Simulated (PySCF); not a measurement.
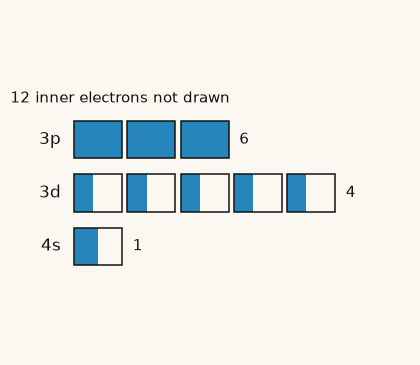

Fig. 1: The outer shells of the nominal configuration: a box for each of the 2l + 1 orbitals, shaded by the share of the shell that is filled, with the electron count at the right.

## Atomic calculation, with input and output: Cr⁺

- system: Cr⁺, configuration 1s2 2s2 2p6 3s2 3p6 3d4 4s1, multiplicity 4.
- method: unrestricted CCSD(T), x2c-TZVPPall, spin-free X2C-1e, Gaussian nucleus (PySCF)

The input:
```python
from pyscf import gto, scf, dft, mp, cc
import basis_set_exchange as bse
mol = gto.M(atom="Cr 0 0 0", charge=1, spin=3, symmetry="D2h",
            basis=gto.basis.parse(bse.get_basis("x2c-TZVPPall", elements=["Cr"], fmt="nwchem")),
            nucmod="G")
mf = scf.UHF(mol).sfx2c1e()
mf.irrep_nelec = {'Ag': (4, 4), 'B1g': (1, 0), 'B2g': (1, 0), 'B3g': (1, 0), 'B1u': (2, 2), 'B2u': (2, 2), 'B3u': (2, 2)}
mf.kernel()
mycc = cc.CCSD(mf, frozen=9).run()
mycc.ccsd_t()
```

The script is an equivalent of what the driver set up; the driver started from orbitals of its own, so the log can be shorter than this script's would be, and it computed the properties (radii, ⟨L²⟩, response) afterwards. It held the occupations shell by shell, which the script's counts by irreducible representation don't always enforce.

Hardware: 1 CPU thread, shared host.

The program's output (extracts):
```
CC2 = 0
CCSD nocc = (np.int64(4), np.int64(1)), nmo = (55, 55)
frozen orbitals [[0, 1, 2, 3, 4, 5, 6, 7, 8], [0, 1, 2, 3, 4, 5, 6, 7, 8]]
max_cycle = 100
direct = 0
conv_tol = 1e-08
conv_tol_normt = 1e-06
diis_space = 8
diis_start_cycle = 0
Init t2, MP2 energy = -0.0555669964657693
Init E_corr(UCCSD) = -0.0555669964682102
cycle = 1  E_corr(UCCSD) = -0.0620135313046748  dE = -0.00644653484  norm(t1,t2) = 0.0349351
cycle = 2  E_corr(UCCSD) = -0.0636280648203503  dE = -0.00161453352  norm(t1,t2) = 0.0193108
cycle = 3  E_corr(UCCSD) = -0.0649934754281422  dE = -0.00136541061  norm(t1,t2) = 0.0140774
cycle = 4  E_corr(UCCSD) = -0.0655267172740778  dE = -0.000533241846  norm(t1,t2) = 0.0113653
cycle = 5  E_corr(UCCSD) = -0.0668060294987049  dE = -0.00127931222  norm(t1,t2) = 0.0104061
cycle = 6  E_corr(UCCSD) = -0.0678769927689402  dE = -0.00107096327  norm(t1,t2) = 0.00916601
cycle = 7  E_corr(UCCSD) = -0.0691636900688498  dE = -0.0012866973  norm(t1,t2) = 0.00778008
cycle = 8  E_corr(UCCSD) = -0.070974374646409  dE = -0.00181068458  norm(t1,t2) = 0.00612757
cycle = 9  E_corr(UCCSD) = -0.0713863831823387  dE = -0.000412008536  norm(t1,t2) = 0.00360643
cycle = 10  E_corr(UCCSD) = -0.0720829313135749  dE = -0.000696548131  norm(t1,t2) = 0.00223268
cycle = 11  E_corr(UCCSD) = -0.0719178956056995  dE = 0.000165035708  norm(t1,t2) = 0.00113428
cycle = 12  E_corr(UCCSD) = -0.0721616212395155  dE = -0.000243725634  norm(t1,t2) = 0.000736468
cycle = 13  E_corr(UCCSD) = -0.0719546441665319  dE = 0.000206977073  norm(t1,t2) = 0.000477806
cycle = 14  E_corr(UCCSD) = -0.0721134705320384  dE = -0.000158826366  norm(t1,t2) = 0.000347347
cycle = 15  E_corr(UCCSD) = -0.0720528726529213  dE = 6.05978791e-05  norm(t1,t2) = 0.000184675
cycle = 16  E_corr(UCCSD) = -0.0720540680021621  dE = -1.19534924e-06  norm(t1,t2) = 8.53881e-05
cycle = 17  E_corr(UCCSD) = -0.0720550128415526  dE = -9.44839391e-07  norm(t1,t2) = 5.09373e-05
cycle = 18  E_corr(UCCSD) = -0.0720550568318077  dE = -4.39902551e-08  norm(t1,t2) = 3.75002e-05
cycle = 19  E_corr(UCCSD) = -0.0720550043443215  dE = 5.24874862e-08  norm(t1,t2) = 2.32812e-05
cycle = 20  E_corr(UCCSD) = -0.0720549670886312  dE = 3.72556903e-08  norm(t1,t2) = 9.68118e-06
cycle = 21  E_corr(UCCSD) = -0.0720550276293726  dE = -6.05407414e-08  norm(t1,t2) = 6.12752e-06
cycle = 22  E_corr(UCCSD) = -0.0720552243346201  dE = -1.96705248e-07  norm(t1,t2) = 3.03083e-06
cycle = 23  E_corr(UCCSD) = -0.0720554302200728  dE = -2.05885453e-07  norm(t1,t2) = 1.65092e-06
cycle = 24  E_corr(UCCSD) = -0.0720554289590637  dE = 1.26100907e-09  norm(t1,t2) = 1.16128e-06
cycle = 25  E_corr(UCCSD) = -0.0720552863303616  dE = 1.42628702e-07  norm(t1,t2) = 9.55078e-07
cycle = 26  E_corr(UCCSD) = -0.0720551103872575  dE = 1.75943104e-07  norm(t1,t2) = 6.44317e-07
cycle = 27  E_corr(UCCSD) = -0.0720550177443273  dE = 9.26429302e-08  norm(t1,t2) = 3.61779e-07
cycle = 28  E_corr(UCCSD) = -0.0720550072866859  dE = 1.04576414e-08  norm(t1,t2) = 1.5647e-07
cycle = 29  E_corr(UCCSD) = -0.0720550066210404  dE = 6.65645442e-10  norm(t1,t2) = 9.12923e-08
UCCSD converged
E(UCCSD) = -1049.433456884071  E_corr = -0.07205500662104042
UCCSD(T) correction = -0.0101863286002669
```

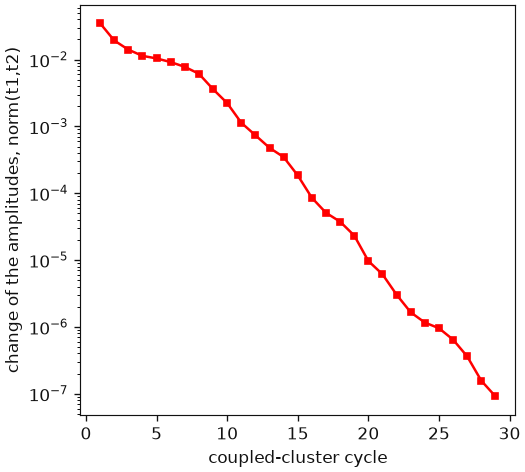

Fig. 2: Convergence: change of the amplitudes, norm(t1,t2) against the coupled-cluster cycle. The residual falls at every step. It goes from 0.035 to 9.1×10⁻⁸ in 29 steps.

Summary:

```
        quantity                    value
         outcome                converged
    total energy       −1049.4436 hartree
CCSD correlation        −0.072055 hartree
  (T) correction        −0.010186 hartree
     CCSD energy       −1049.4335 hartree
   T1 diagnostic                    0.019
        CPU time  8.8 s (integrals apart)
```

Remarks:

This is not the ground configuration of the species. Limits: largest double amplitude above 0.15.
